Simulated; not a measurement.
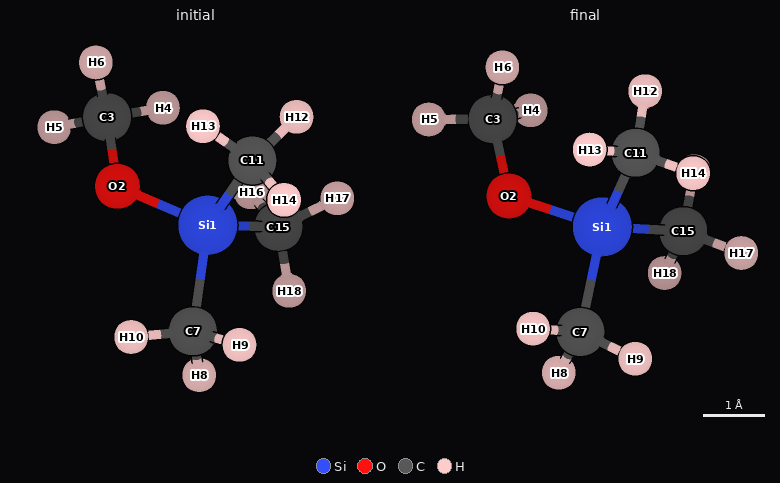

The structure of C4H12OSi before (left) and after (right) a relaxation, at one scale.

The picture is a ball-and-stick view, seen from a free direction.

The run prepares the start of a later molecular dynamics calculation, from a guessed geometry.

Theory: RKS B3LYP/6-31G.

Input
```yaml
crystal:
  periodic: [false, false, false]
  atoms:
    - { symbol: Si, position_ang: [0.0, 0.0, 0.0] }
    - { symbol: O, position_ang: [0.0, 0.0, 1.68] }
    - { symbol: C, position_ang: [-1.1112, -0.3437, 2.4945] }
    - { symbol: H, position_ang: [-1.814, -0.9775, 1.9143] }
    - { symbol: H, position_ang: [-0.7584, -0.9037, 3.3856] }
    - { symbol: H, position_ang: [-1.6313, 0.5809, 2.8212] }
    - { symbol: C, position_ang: [1.7634, 0.0, -0.6227] }
    - { symbol: H, position_ang: [2.1111, -1.0463, -0.7509] }
    - { symbol: H, position_ang: [1.8119, 0.5276, -1.5981] }
    - { symbol: H, position_ang: [2.4154, 0.5187, 0.1108] }
    - { symbol: C, position_ang: [-0.8808, 1.5259, -0.6227] }
    - { symbol: H, position_ang: [-1.9334, 1.2723, -0.8671] }
    - { symbol: H, position_ang: [-0.8624, 2.3106, 0.1622] }
    - { symbol: H, position_ang: [-0.3704, 1.9025, -1.5336] }
    - { symbol: C, position_ang: [-0.8808, -1.5259, -0.6227] }
    - { symbol: H, position_ang: [-1.3804, -2.0377, 0.2261] }
    - { symbol: H, position_ang: [-1.6409, -1.2332, -1.3768] }
    - { symbol: H, position_ang: [-0.1449, -2.2146, -1.0879] }
basis:
  gaussian: { orbitals: "6-31G" }
hamiltonian:
  xc: b3lyp
relax:
  f_tol: 0.02
  max_steps: 40
```

Launched with:
```bash
dft run input.yaml --threads 1 --pin off --max-ram 2048MiB --backend cpu --events-out ev --progress --plain --runs-dir out
```

What changed between the two?

Answer. The largest move after the best rigid fit is that of H16, 1.04 Å. Largest moves by element: H 1.04 Å, O 0.29 Å, C 0.26 Å, Si 0.09 Å. Among the contacts that change: Si1–O2 1.680 → 1.747 Å, Si1–C11 1.869 → 1.913 Å, Si1–C7 1.870 → 1.899 Å, O2–C3 1.420 → 1.444 Å. Bond angles that change, for instance: O2–Si1–C7 109.4° → 103.9°, O2–C3–H4 109.5° → 111.8°, Si1–C11–H12 109.5° → 111.8°. Among other motions, groups turn about Si1–C15 by about 50°, O2–C3 by about 35°, Si1–C11 by about 35°. The energy falls by 0.416 eV in 11 accepted moves (13 points after the start). The largest force component goes from 1.4 to 0.007 eV/Å. The line search rejected the trial steps at points 7, 8 of the run, counted from 0. The forces were under the threshold at step 9 (counted from 0), but the run went on from there. The run took 3.9 min on 1 thread of Intel(R) Xeon(R) Processor @ 2.50GHz (Skylake/Cascade Lake), on a shared host, peak memory 0.22 GiB.

Limits of the set-up: the basis has no polarisation functions, which atoms past neon need.
